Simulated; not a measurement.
## (SiC)2(MgO)2 [0001] superlattice, started as wurtzite: a soft mode frozen in

Wanted: the energy along a soft mode of (SiC)2(MgO)2 [0001] superlattice, started as wurtzite and the structure at the end.

Method: DFT PBE, scalar-relativistic, plane waves, PAW.

The structure was built from a prototype and need not be the compound's stable phase.

## (1) Set-up

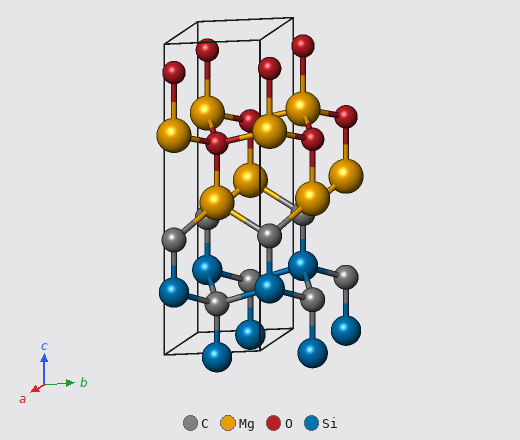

Start, viewed slightly off an axis; carbon grey, magnesium orange, oxygen red, silicon blue. 2×2×1 cells are drawn.

## (2) Zone-centre response

The cell comes from relaxations at this level that are not shown. The zone centre is the only wavevector solved here; it holds the modes that light can see, as far as symmetry allows. No field response is asked, since the mesh shows no gap.

The input, input.yaml:

```yaml
crystal:
  lattice:
    - [3.243695355, 0.0, 0.0]
    - [-1.6218476775, 2.8091225796, 0.0]
    - [0.0, 0.0, 10.7126345066]
  atoms:
    - { symbol: C, position: [0.3333333333, 0.6666666667, 0.1797329674] }
    - { symbol: C, position: [0.6666666667, 0.3333333333, 0.4135703993] }
    - { symbol: Mg, position: [0.3333333333, 0.6666666667, 0.5050103588] }
    - { symbol: Mg, position: [0.6666666667, 0.3333333333, 0.7501083336] }
    - { symbol: O, position: [0.3333333333, 0.6666666667, 0.6960118332] }
    - { symbol: O, position: [0.6666666667, 0.3333333333, 0.9523989526] }
    - { symbol: Si, position: [0.3333333333, 0.6666666667, 0.008125332] }
    - { symbol: Si, position: [0.6666666667, 0.3333333333, 0.245041823] }
kpoints:
  mp_grid: { grid: [12, 12, 4] }
hamiltonian:
  xc: pbe
scf:
  occupations: { method: methfessel_paxton, width: 0.2 }
output:
  eigenvalues: true
phonons:
  method: dfpt
```

Launch:

```console
$ dft run input.yaml --threads 8 --pin off --max-ram 14336MiB --backend cpu --events-out ev --progress --plain --runs-dir out
```

Numbers of over 12 decimals in the logs are rounded to 6 here.

The log of the run:

```text
Engine: dft, aarch64-unknown-linux-gnu
Pseudopotentials: kind: paw
Pseudopotential: C, paw, valence charge 4, recommended cutoff 420 eV (normal), C.paw
Pseudopotential: Mg, paw, valence charge 10, recommended cutoff 420 eV (normal), Mg.paw
Pseudopotential: O, paw, valence charge 6, recommended cutoff 420 eV (normal), O.paw
Pseudopotential: Si, paw, valence charge 4, recommended cutoff 420 eV (normal), Si.paw
Functional definition: PBE
  parameter kappa = 0.804
  parameter beta = 0.066725
  exchange = pbe_x(kappa = kappa, mu = beta*pi^2/3)
  correlation = pbe_c(beta = beta)
Crystal: 8 atoms, lattice volume = 97.613 Å³
Basis set: ecut = 420 eV, 1931 PW (Γ), exchange–correlation on 48×48×144 points (8 copies of the dense FFT grid, shifted against one another)
Bands: 32, of which v1, the nominal top of the filled ones, is band 24 counted from 1 (23 counted from 0)
Symmetry: 6 space group operations
k-points: 164 of 576 (irreducible under 2 space group operations, time reversal used)
Non-local potential: C, projectors of the file, l = 0: 2, l = 1: 2, l = 2: 1
Non-local potential: Mg, projectors of the file, l = 0: 3, l = 1: 2, l = 2: 1
Non-local potential: O, projectors of the file, l = 0: 2, l = 1: 2, l = 2: 1
Non-local potential: Si, projectors of the file, l = 0: 2, l = 1: 2, l = 2: 2
PAW form: soft (Blöchl's): semilocal exchange-correlation on the pseudo side does not see the compensation charge
PAW one-centre angular grid: C, 110 points (default); XC on 64 Gauss nodes
PAW one-centre angular grid: Mg, 110 points (default); XC on 64 Gauss nodes
PAW one-centre angular grid: O, 110 points (default); XC on 64 Gauss nodes
PAW one-centre angular grid: Si, 110 points (default); XC on 64 Gauss nodes
Initial density: superposition of atomic densities (neutral atoms: chi_scale 0, normalization atom), corrected by the library's trained network
Initial wavefunctions: pseudopotential atomic-orbital guess
Functional: x = pbe(κ = 0.804, μ = 0.219515), c = pbe(β = 0.066725)
SCF iter   1: F=—  HF=-6756.134429 eV  |F-HF|=—  |Δ(HF+E_count)|=         —  Δρ=6.18e-3  dr2=1.52e-1  ethr=1.77e-3  ⟨swp⟩=6.3  Hψ=24315  notcnv=0
preconditioner: auto → Kerker (q_TF=auto, 2.424 Å⁻¹)  [metal: Δε(μ)=0.086 eV  Ē_g=10.731 eV  σ=0.200 eV  W_gap=0.34  n_scr=26 (ndim 8)  ℏωp=20.6 eV  f_vac=0.000  D(μ)=2.68/eV (n_scr^D=6)]
SCF iter   2: F=—  HF=-6756.126071 eV  |F-HF|=—  |Δ(HF+E_count)|=   8.36e-3  S|Δr|=    0.00e0  Δρ=3.24e-3  dr2=5.34e-2  ethr=3.16e-4  ⟨swp⟩=1.0  Hψ=6560  notcnv=0
SCF iter   3: F=—  HF=-6756.120859 eV  |F-HF|=—  |Δ(HF+E_count)|=   5.21e-3  S|Δr|=    0.00e0  Δρ=1.11e-3  dr2=1.34e-2  ethr=1.11e-4  ⟨swp⟩=1.0  Hψ=4943  notcnv=0
SCF iter   4: F=—  HF=-6756.118949 eV  |F-HF|=—  |Δ(HF+E_count)|=   1.91e-3  S|Δr|=    0.00e0  Δρ=7.52e-4  dr2=6.59e-3  ethr=2.80e-5  ⟨swp⟩=1.1  Hψ=4963  notcnv=0
SCF iter   5: F=—  HF=-6756.117697 eV  |F-HF|=—  |Δ(HF+E_count)|=   1.25e-3  S|Δr|=    0.00e0  Δρ=4.63e-4  dr2=2.45e-3  ethr=1.37e-5  ⟨swp⟩=1.2  Hψ=4973  notcnv=0
SCF iter   6: F=—  HF=-6756.117106 eV  |F-HF|=—  |Δ(HF+E_count)|=   5.91e-4  S|Δr|=    0.00e0  Δρ=2.24e-4  dr2=1.87e-4  ethr=5.10e-6  ⟨swp⟩=1.3  Hψ=6261  notcnv=0
SCF iter   7: F=—  HF=-6756.117084 eV  |F-HF|=—  |Δ(HF+E_count)|=   2.23e-5  S|Δr|=    0.00e0  Δρ=9.09e-5  dr2=2.34e-5  ethr=3.90e-7  ⟨swp⟩=2.3  Hψ=8336  notcnv=0
SCF iter   8: F=—  HF=-6756.117081 eV  |F-HF|=—  |Δ(HF+E_count)|=   2.89e-6  S|Δr|=    0.00e0  Δρ=2.65e-5  dr2=2.77e-6  ethr=4.88e-8  ⟨swp⟩=3.0  Hψ=8903  notcnv=0
SCF iter   9: F=—  HF=-6756.117080 eV  |F-HF|=—  |Δ(HF+E_count)|=   6.77e-7  S|Δr|=    0.00e0  Δρ=1.17e-5  dr2=4.56e-7  ethr=5.78e-9  ⟨swp⟩=2.9  Hψ=8691  notcnv=0
SCF iter  10: F=—  HF=-6756.117080 eV  |F-HF|=—  |Δ(HF+E_count)|=   7.41e-8  S|Δr|=    0.00e0  Δρ=4.84e-6  dr2=6.22e-8  ethr=9.49e-10  ⟨swp⟩=2.0  Hψ=8665  notcnv=0
SCF iter  11: F=—  HF=-6756.117080 eV  |F-HF|=—  |Δ(HF+E_count)|=   7.16e-9  S|Δr|=    0.00e0  Δρ=1.44e-6  dr2=4.24e-9  ethr=1.30e-10  ⟨swp⟩=2.6  Hψ=8257  notcnv=0
SCF iter  12: F=—  HF=-6756.117080 eV  |F-HF|=—  |Δ(HF+E_count)|=  8.19e-12  S|Δr|=    0.00e0  Δρ=5.72e-7  dr2=5.16e-10  ethr=8.83e-12  ⟨swp⟩=2.1  Hψ=8244  notcnv=0
SCF iter  13: F=—  HF=-6756.117080 eV  |F-HF|=—  |Δ(HF+E_count)|=  1.09e-11  S|Δr|=    0.00e0  Δρ=2.36e-7  dr2=6.55e-11  ethr=1.07e-12  ⟨swp⟩=2.0  Hψ=8503  notcnv=0
SCF iter  14: F=-6756.117080 eV  HF=-6756.117080 eV  |F-HF|=2.73e-12  |Δ(HF+E_count)|=  2.73e-12  S|Δr|=    0.00e0  Δρ=4.55e-8  dr2=4.56e-12  ethr=1.00e-12  ⟨swp⟩=10.3  Hψ=28318  notcnv=0
SCF 1 converged in 14 iterations: F = -6756.117080 eV  dr2 = 4.56e-12
  greatest PAW one-centre occupation: 1.000 electrons in one spin orbital (limit 2), on the Mg atom at site 2 (counted from 0), in its partial waves of l = 0
DFPT response loops at Γ: preconditioner auto → Kerker (q_TF=auto, 2.424 Å⁻¹) (partly filled bands, converged f_vac=0.000); β = 1.00, the filter's whole step (`scf.mixing.beta` (0.50) is not read by the response loops under this deck's `scf.mixing.preconditioner`; to damp them name `kerker` or `kerker_dos`, under which they read `scf.mixing.beta`, and type it under 1.00, their step now; both keys bind the ground state too); Broyden in place of MSR1
SCF converged after 14 iterations
Stability not checked: this state was not tested for a lower state beside it, because cold or Methfessel-Paxton smearing, or corrected tetrahedra, fill the levels in a way that the test cannot read (fill_not_monotonic; see scf.lower_state_search)
Free energy (F): -6756.117080 eV
Harris-Foulkes:  -6756.117080 eV  (|F-HF|=2.73e-12)
Internal energy: -6756.114672 eV  (E = F + TS)
E sigma→0 (E₀):  -6756.116478 eV
Entropy (-TS):   -0.002408 eV (-0.301 meV/atom)
Fermi energy:    8.434323 eV
Step filling:    the computed levels leave a gap of 0.0000 eV = 0.0 smearing widths at the electron count; against every level under it full and every level over it empty, smearing changes F+E_penalty+E_count by +2.455 meV and its σ→0 estimate by +3.057 meV
--- Per-component energies (eV) ---
  E_band       = -644.517140
  E_kinetic    = 764.511886
  E_local      = -4899.256822  (includes V_loc(G=0)·N_el)
  E_nonlocal   = 389.063168
  E_hartree    = 1860.196584
  E_xc         = -414.737122
  E_vxc        = -479.374219  (∫ρ·V_xc dr)
  E_paw        = -2121.241823  (= ΣΔE_a)
  E_vpaw       = -139.859157  (= ΣTr[D̂ρ^β])
  E_aug_tail   = 0.004826  (compensation charges beyond the density's cutoff)
  E_ewald      = -2334.655368
  E_smearing   = -0.002408  (= −TS)
  E_closure    = 0.000000  (closes the sum)
  Σ components = -6756.117080   (vs F -6756.117080, Δ=0.00e0)
--- Band table (eV; the first three rows and the last of 164) ---
  k-point 0: bands = [... 20 lower, 6.4793, 6.4904, 6.4904, 9.2674, 9.2674, 10.1849, 11.7333, 12.8414, ... 4 higher]
  k-point 1: bands = [... 20 lower, 6.4903, 6.4903, 6.7390, 9.2674, 9.2674, 10.0811, 11.6781, 12.8396, ... 4 higher]
  k-point 2: bands = [... 20 lower, 6.4902, 6.4902, 6.9409, 9.2675, 9.2675, 9.9749, 11.6386, 12.8379, ... 4 higher]
  k-point 163: bands = [... 20 lower, 3.7315, 5.6622, 6.2926, 7.3517, 9.8182, 10.1857, 11.9525, 12.4551, ... 4 higher]
--- Phonons (Γ-DFPT): 16 representative perturbations + reference, on 164 of 576 k-points (Σ response iterations 54) ---
  k mesh reduced under 2 symmetry operations, with k and −k counted as one. Each operation leaves every solved perturbation unchanged. A smaller set is not used because it would not reduce the number of displacements times k-points to solve
  ASR residual: 2.832e-3 → 0.000e0 eV/Å²; symmetrization residual: 1.212e-5 eV/Å²
  ASR residual per site (eV/Å²): 7.04e-5 1.44e-4 4.96e-4 2.83e-3 5.04e-4 1.72e-3 1.87e-4 2.51e-4
  Γ frequencies (cm⁻¹): -105.35 -105.35 0.00 0.00 0.00 105.64 105.64 139.27 139.27 190.15 190.15 221.05 313.25 423.32 434.19 501.98 505.46 505.46 536.00 536.00 562.92 562.92 789.58 888.25
  non-analytic LO–TO correction: not included (Born effective charges unavailable; polar crystals: no LO–TO splitting at Γ)
```

Elapsed: 94 s, on 8 threads of Arm Neoverse V2, shared host; peak memory 1.9 GiB.

This step gave:

```yaml
volume_per_atom: 12.20 Å³
gap_on_the_k_mesh: 0 eV
sum_rule_residual_before_enforcement: 0.002832 eV/Å²
point_group: 3m
highest_optical_mode_at_the_zone_centre_no_lo_to_term: 888.2 cm⁻¹
lowest_optical_zone_centre_mode: -105.3 cm⁻¹
```

Patterns of degenerate modes are one choice out of their space. Modes at Γ, with each element's share of the kinetic energy (negative means imaginary):

```
mode  frequency (cm⁻¹)  symmetry  C %  Mg %  O %  Si %
   1            -105.3         E    1     3   43    54
   2            -105.3         E    1     3   43    54
   3               0.0  acoustic   15    30   20    35
   4               0.0  acoustic   15    30   20    35
   5               0.0  acoustic   15    30   20    35
   6             105.6         E    4    33   49    14
   7             105.6         E    4    33   49    14
   8             139.3         E   18    52   17    13
   9             139.3         E   18    52   17    13
  10             190.2         E   18    14   10    58
  11             190.2         E   18    14   10    58
  12             221.1        A1    9    54    7    31
  13             313.2        A1    6    38   38    18
  14             423.3        A1    0    48   42     9
  15             434.2        A1    0    21   75     4
  16             502.0        A1   11     7   18    64
  17             505.5         E   71    29    0     0
  18             505.5         E   71    29    0     0
  19             536.0         E    0    39   61     0
  20             536.0         E    0    39   61     0
  21             562.9         E   73     0    0    27
  22             562.9         E   73     0    0    27
  23             789.6        A1   83     0    0    16
  24             888.2        A1   75     2    1    23
```

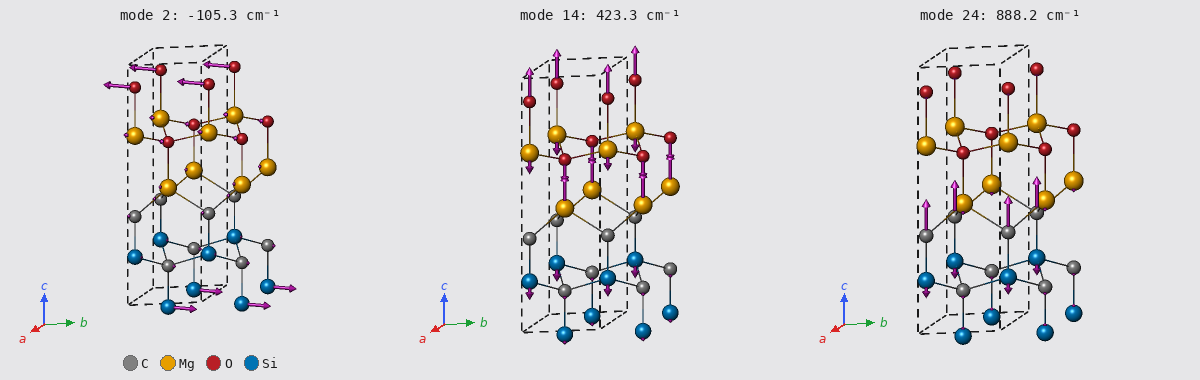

Displacement patterns of modes 2, 14 and 24 at Γ; arrows are exaggerated. 2×2×1 cells are drawn.

Before it was imposed, the acoustic sum rule was missed by 0.0028 eV/Å². Small misses are needed for a sound result but don't prove that mesh and cutoff are converged. The lowest optical mode is imaginary, 105.3i cm⁻¹, so the energy falls along it.

## (3) The mode frozen in, largest atomic shift 0 Å

The mode followed lies at Γ with frequency 105.3i cm⁻¹ and is 2-fold degenerate, the softest among the wavevectors solved. At small amplitude the distorted cell has space group no. 8 by a symmetry search on the positions. The undistorted cell that holds it gives the zero of energy on the same k mesh.

Changes to input.yaml since step 2:

```diff
@@ -21,4 +21,4 @@
 output:
+  forces: true
+  stress: true
   eigenvalues: true
-phonons:
-  method: dfpt
```

The log of the run:

```text
[...]
Crystal: 8 atoms, lattice volume = 97.613 Å³
Basis set: ecut = 420 eV, 1931 PW (Γ), exchange–correlation on 48×48×144 points (8 copies of the dense FFT grid, shifted against one another)
Bands: 32, of which v1, the nominal top of the filled ones, is band 24 counted from 1 (23 counted from 0)
Symmetry: 6 space group operations
[...]
k-points: 69 of 576 (time reversal used)
[...]
k-point 0: bands = [... 20 lower, 6.4793, 6.4902, 6.4902, 9.2674, 9.2674, 10.1849, 11.7332, 12.8414, ... 4 higher]
  k-point 1: bands = [... 20 lower, 6.4901, 6.4901, 6.7390, 9.2674, 9.2674, 10.0811, 11.6779, 12.8397, ... 4 higher]
  k-point 2: bands = [... 20 lower, 6.4901, 6.4901, 6.9409, 9.2675, 9.2675, 9.9749, 11.6384, 12.8379, ... 4 higher]
  k-point 68: bands = [... 20 lower, 3.9556, 5.7851, 6.0873, 6.6845, 10.2207, 10.5788, 12.1109, 12.3322, ... 4 higher]
[key lines of the parts left out:]
SCF converged after 10 iterations
Free energy (F): -6756.117080 eV
Fermi energy:    8.434375 eV
P = ⅓ Tr σ = -0.0004 GPa (-0.004 kbar)
```

It took 2.5 s on 8 threads; peak memory 0.5 GiB; 18 s of CPU time.

This step gave:

```
pressure                         : -3.80e-4 GPa
energy from the undistorted cell : 0 meV/atom
```

The run ends at a pressure of 0.00 GPa, with forces up to 0.0011 eV/Å.

## (4) The mode frozen in, largest atomic shift 0.08 Å

The atoms are moved along the unstable eigenvector, the largest shift by 0.08 Å, with the cell fixed.

The input, input.yaml:

```yaml
crystal:
  lattice:
    - [3.243695355, 0.0, 0.0]
    - [-1.6218476775, 2.8091225796, 0.0]
    - [0.0, 0.0, 10.7126345066]
  atoms:
    - { symbol: C, position: [0.3317668928, 0.6682331072, 0.1797329674] }
    - { symbol: C, position: [0.6682059131, 0.3317940869, 0.4135703993] }
    - { symbol: Mg, position: [0.3348270073, 0.6651729927, 0.5050103588] }
    - { symbol: Mg, position: [0.6692154026, 0.3307845974, 0.7501083336] }
    - { symbol: O, position: [0.335892611, 0.664107389, 0.6960118332] }
    - { symbol: O, position: [0.6809059883, 0.3190940117, 0.9523989526] }
    - { symbol: Si, position: [0.3211838294, 0.6788161706, 0.008125332] }
    - { symbol: Si, position: [0.6657599151, 0.3342400849, 0.245041823] }
kpoints:
  mp_grid: { grid: [12, 12, 4] }
hamiltonian:
  xc: pbe
scf:
  occupations: { method: methfessel_paxton, width: 0.2 }
output:
  forces: true
  stress: true
  eigenvalues: true
```

The log of the run:

```text
[...]
Crystal: 8 atoms, lattice volume = 97.613 Å³
Basis set: ecut = 420 eV, 1931 PW (Γ), exchange–correlation on 48×48×144 points (8 copies of the dense FFT grid, shifted against one another)
Bands: 32, of which v1, the nominal top of the filled ones, is band 24 counted from 1 (23 counted from 0)
Symmetry: 2 space group operations
[...]
k-point 0: bands = [... 20 lower, 6.4345, 6.4848, 6.5478, 9.2741, 9.2827, 10.1752, 11.7217, 12.4764, ... 4 higher]
  k-point 1: bands = [... 20 lower, 6.4764, 6.4847, 6.7627, 9.2743, 9.2826, 10.0705, 11.6664, 12.4802, ... 4 higher]
  k-point 2: bands = [... 20 lower, 6.4809, 6.4847, 6.9592, 9.2747, 9.2826, 9.9632, 11.6269, 12.4810, ... 4 higher]
  k-point 163: bands = [... 20 lower, 5.0169, 5.4748, 5.7949, 7.8052, 8.5198, 10.6559, 10.9388, 11.5784, ... 4 higher]
[key lines of the parts left out:]
SCF converged after 10 iterations
Free energy (F): -6756.119486 eV
Fermi energy:    8.449797 eV
P = ⅓ Tr σ = 0.2621 GPa (2.621 kbar)
```

The job ended after 5.3 s (8 threads; peak memory 0.69 GiB; 40 s of CPU time).

This step gave:

```yaml
pressure: 0.2621 GPa
energy_from_the_undistorted_cell: -0.393 meV/atom
```

The energy, extrapolated to zero smearing, is -0.39 meV/atom against the undistorted cell.

The run ends at a pressure of 0.26 GPa, with forces up to 0.12 eV/Å.

## (5) Energy along the mode, all amplitudes (two of the runs are shown above)

An imaginary frequency means negative curvature, so the energy should fall and then rise again as anharmonic terms take over.

Numbers from this step:

* depth at the lowest point sampled: 0.393 meV/atom
* largest atomic shift at that point: 0.08 Å

Energy from the parent against largest shift of an atom, one sign:

```
largest shift of an atom, one sign (Å)  energy from the parent (meV/atom)
                                 0.000                                  0
                                 0.040                             -0.171
                                 0.080                             -0.393
                                 0.140                                0.1
                                 0.220                               3.37
                                 0.320                               11.2
```

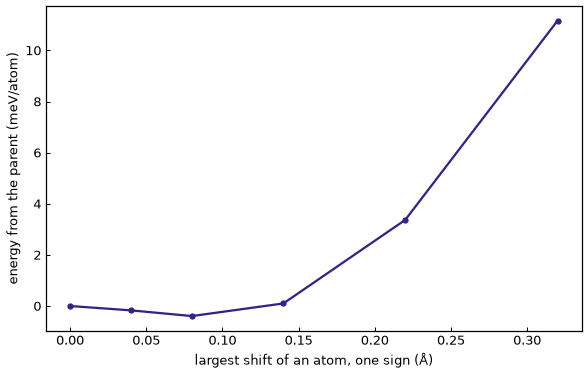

Energy from the parent against largest shift of an atom, one sign.

Displacement at unit largest shift by atom:

```
atom   x (Å)   y (Å)  z (Å)   size
  C1  -0.095   0.055  0.000  0.110
  C2   0.094  -0.054  0.000  0.108
 Mg3   0.091  -0.052  0.000  0.105
 Mg4   0.155  -0.089  0.000  0.179
  O5   0.156  -0.090  0.000  0.180
  O6   0.866  -0.500  0.000  1.000
 Si7  -0.739   0.427  0.000  0.853
 Si8  -0.055   0.032  0.000  0.064
```

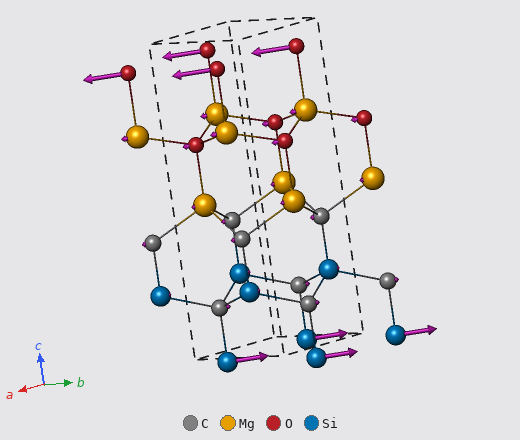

Displacement at unit largest shift as arrows, the longest 1.000 Å. 2×2×1 cells are drawn.

The lowest of the steps tried is at 0.08 Å, 0.393 meV/atom below the parent; the bottom of the well need not coincide with a step.

(Part 1 of 3 ends here.)

[Logs are printed without paths, hosts, clocks, repeated set-up lines and the standing remarks that a program may print on its own settings, such as how far it seeks lower states.]

[Hosts, paths, dates, database ids (printed as entryN), source tags and the programs' standing remarks are cut or masked in the printed files.]
